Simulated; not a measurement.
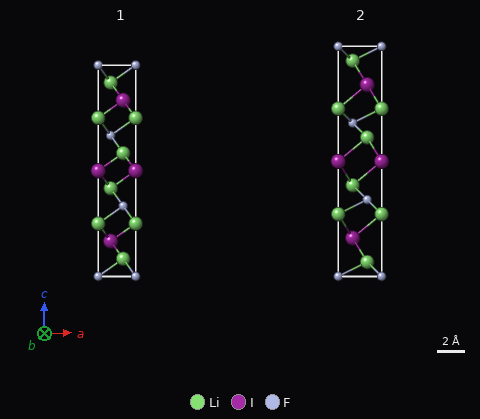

Two geometries of a crystal of Li$_{2}$IF (a generated structure, set up in R-3m) (coarse preliminary run), drawn at one scale. One is the start of a relaxation, the other its converged end. A ball-and-stick model of the conventional cell (3 times the calculation's cell), seen along the b axis. Lengths and directions refer to the drawn axes.

Computed with DFT PBE, scalar-relativistic, plane waves, PAW. Set-up: plane-wave cutoff 420 eV; k-point mesh 9 × 9 × 9; occupations gaussian; smearing width 0.1 eV; no spin polarisation; cell and atoms relaxed; force threshold 0.05 eV/Å; at most 80 steps.

Which geometry has the lower energy?

Answer. Structure 2 is the relaxed one. The largest moves relative to the cell, 0.36 Å, are those of Li atoms. F and I stay in place. The drawn cell changes as follows: a = b 3.262 → 3.783 Å (+16.0 %), c 15.978 → 17.394 Å (+8.9 %); the volume changes by +46.5 %. Among the contacts that change: I–Li 2.306 → 2.837 Å, I–I 3.262 → 3.783 Å, F–Li 2.306 → 2.441 Å. Bond angles that change, for instance: Li–I–Li 90.0° → 96.4°, Li–I–Li 90.0° → 83.6°, I–Li–I 90.0° → 83.6°. The space group stays R-3m (No. 166). The energy falls by 2.751 eV per cell of the calculation in 6 accepted moves (8 points after the start). The largest force component goes from 3.3 to 0.035 eV/Å. Pressure: 36.03 GPa at the start and −0.03 GPa at the end. The SCF was repeated twice at an unchanged geometry on a basis and grid sized afresh for the cell, which shifted the energy by 0.145 eV per cell of the calculation at most.

A run of the PBE cell relaxation behind this (4 atoms in its input) needed 41 s of wall time on one thread (processor not recorded). The program was a development build.
